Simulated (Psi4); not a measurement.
**HF/6-311++G(3df,3pd) (density fitting, sweep point 9) run of C2HFN+ (SMILES Fc1[cH+]n1)**

What is the vertical ionisation energy of C2HFN+ at HF/6-311++G(3df,3pd) (density fitting, sweep point 9)? 

Program for the calculation: Psi4 1.11.

### 1 The structure to begin with

C2HFN+ has 5 atoms, charge +1, and is taken as a singlet. As SMILES, `Fc1[cH+]n1`. The shape is that of a GFN2-xTB optimisation.

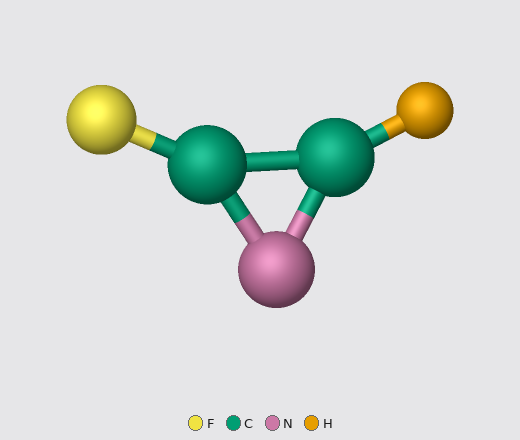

Viewed from a chosen angle; fluorine yellow, carbon teal, nitrogen pink, hydrogen amber.

### 2 The energy at HF/6-311++G(3df,3pd) (density fitting, sweep point 9)

Contents of input.inp:

```
memory 1.6 GB

molecule geom {
  1 1
  F      0.149560    -1.546570     1.034770
  C     -0.050600    -0.614570     0.246480
  C      0.095300     0.673310    -0.210680
  N     -0.656780    -0.204000    -0.874210
  H      0.462520     1.691830    -0.196360
  symmetry c1
}

set globals {
  basis 6-311++G(3df,3pd)
  puream true
  scf_type df
}

energy('scf')
print_variables()
```

The run is started by

```sh
$ psi4 input.inp input.out -n 1
```

input.out:

```text
[...]
  Running in c1 symmetry.
[...]
  Nuclear repulsion =  102.200524174314381
[...]
  Multiplicity = 1
[...]
  Nalpha       = 14
  Nbeta        = 14
[...]
    Number of basis functions: 174
[...]
   @DF-RHF iter   1:  -229.80424833098331   -1.15521e-01   2.19127e-03 ADIIS/DIIS
[...]
   @DF-RHF iter   9:  -229.87761265409503   -4.65630e-08   4.64644e-07 DIIS
[...]
    Orbital Energies [Eh]
    ---------------------
    Doubly Occupied:
       1A    -26.666783     2A    -15.955372     3A    -11.734188
       4A    -11.653132     5A     -2.006634     6A     -1.701553
       7A     -1.187328     8A     -1.162962     9A     -1.059634
      10A     -1.041491    11A     -1.021146    12A     -0.906708
      13A     -0.837676    14A     -0.762556
[...]
  @DF-RHF Final Energy:  -229.87761265409503
   => Energetics <=
    Nuclear Repulsion Energy =            102.2005241743143813
    One-Electron Energy =                -508.7617950061360261
    Two-Electron Energy =                 176.6836581777265849
    Total Energy =                       -229.8776126540950315
[...]
 Multipole Moments:
 ------------------------------------------------------------------------------------
     Multipole            Electronic (a.u.)      Nuclear  (a.u.)        Total (a.u.)
 ------------------------------------------------------------------------------------
 L = 1.  Multiply by 2.5417464519 to convert [e a0] to [Debye]
 Dipole X            :          0.1658066            0.2936069            0.4594135
 Dipole Y            :         -1.5830760            3.0410754            1.4579993
 Dipole Z            :          1.0778522           -1.1565381           -0.0786859
 Magnitude           :                                                    1.5306908
[...]
```

Wall time 2.2 s (1 thread of Intel Xeon Platinum 8488C (Sapphire Rapids), shared host); peak memory 0.32 GiB.

### 3 Doublet [C2HFN]2+, same level

Contents of c2hfn.inp:

```
memory 1600 mb

molecule m {
  2 2
  F      0.149560    -1.546570     1.034770
  C     -0.050600    -0.614570     0.246480
  C      0.095300     0.673310    -0.210680
  N     -0.656780    -0.204000    -0.874210
  H      0.462520     1.691830    -0.196360
  units angstrom
  symmetry c1
}

set globals {
  basis     6-311++G(3df,3pd)
  reference uhf
  puream    true
  scf_type  df
  maxiter   150
}

energy("scf")
```

The run is started by

```sh
$ psi4 c2hfn.inp c2hfn.out -n 1
```

c2hfn.out:

```text
[...]
  Running in c1 symmetry.
[...]
  Nuclear repulsion =  102.200524174314381
[...]
  Multiplicity = 2
[...]
  Nalpha       = 14
  Nbeta        = 13
[...]
    Number of basis functions: 174
[...]
   @DF-UHF iter   1:  -229.03313009783585    6.55597e-01   2.75272e-03 ADIIS/DIIS
[...]
   @DF-UHF iter  15:  -229.17867817112926   -2.49095e-07   7.94411e-07 DIIS
[...]
   @S^2 Observed:                8.107932972E-01
[...]
    Orbital Energies [Eh]
    ---------------------
    Alpha Occupied:
       1A    -26.959291     2A    -16.384498     3A    -12.098454
       4A    -12.009090     5A     -2.286769     6A     -2.078914
       7A     -1.544257     8A     -1.479068     9A     -1.407956
      10A     -1.328801    11A     -1.319870    12A     -1.265454
      13A     -1.196208    14A     -1.155489
    Alpha Virtual:
      15A     -0.526102    16A     -0.419401    17A     -0.332016
      18A     -0.279405    19A     -0.269602    20A     -0.238158
      21A     -0.234173    22A     -0.215195    23A     -0.205981
      24A     -0.169625    25A     -0.164754    26A     -0.148981
[...]
  @DF-UHF Final Energy:  -229.17867817112926
   => Energetics <=
    Nuclear Repulsion Energy =            102.2005241743143813
    One-Electron Energy =                -499.3028087038454714
    Two-Electron Energy =                 167.9236063584017984
    Total Energy =                       -229.1786781711292633
  UHF NO Occupations:
  HONO-2 :   12  A 1.9955588
  HONO-1 :   13  A 1.9750356
[...]
 Multipole Moments:
 ------------------------------------------------------------------------------------
     Multipole            Electronic (a.u.)      Nuclear  (a.u.)        Total (a.u.)
 ------------------------------------------------------------------------------------
 L = 1.  Multiply by 2.5417464519 to convert [e a0] to [Debye]
 Dipole X            :         -0.1870653            0.2936069            0.1065416
 Dipole Y            :         -0.8483424            3.0410754            2.1927329
 Dipole Z            :          0.1652668           -1.1565381           -0.9912713
 Magnitude           :                                                    2.4087440
[...]
```

It took 3 s on 1 thread of Intel Xeon Platinum 8488C (Sapphire Rapids), shared host; peak memory 0.32 GiB.

### 4 Results

Level: HF/6-311++G(3df,3pd) (density fitting, sweep point 9).

| quantity | value |
| --- | --- |
| singlet C2HFN+: total energy | -229.87761 Eh |
| singlet C2HFN+: HOMO energy | -20.75 eV |
| singlet C2HFN+: LUMO energy | -4.94 eV |
| singlet C2HFN+: HOMO–LUMO gap | 15.81 eV |
| doublet [C2HFN]2+: total energy | -229.17868 Eh |
| doublet [C2HFN]2+: HOMO energy (highest over α and β) | -31.44 eV |
| doublet [C2HFN]2+: LUMO energy (lowest over α and β) | -17.09 eV |
| doublet [C2HFN]2+: ⟨S²⟩ | 0.811 |
| vertical ionisation energy (to the doublet dication) | 19.019 eV |

What this shows: The vertical ionisation energy comes to 19.02 eV (439 kcal/mol). The negative HOMO energy of the first species, 20.75 eV, lies 1.73 eV above that difference.
